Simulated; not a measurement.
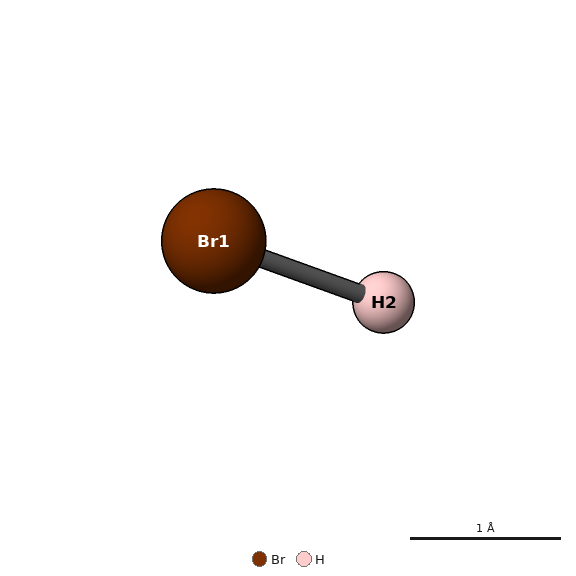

Atoms carry their numbers in the input. The computed structure is the end point of a PBE0-D4/def2-TZVP optimisation. No frequency run is at hand to confirm it as a minimum.

List the bonds and their lengths.

```json
{"bond": "Br1–H2", "length (Å)": "1.420"}
```

Run time: the PBE0-D4/def2-TZVP relaxation behind this (2 atoms in its input) took 1 s of wall time on 4 threads of Arm Neoverse V1. The host was shared, so the time is rough. The program was a development build.
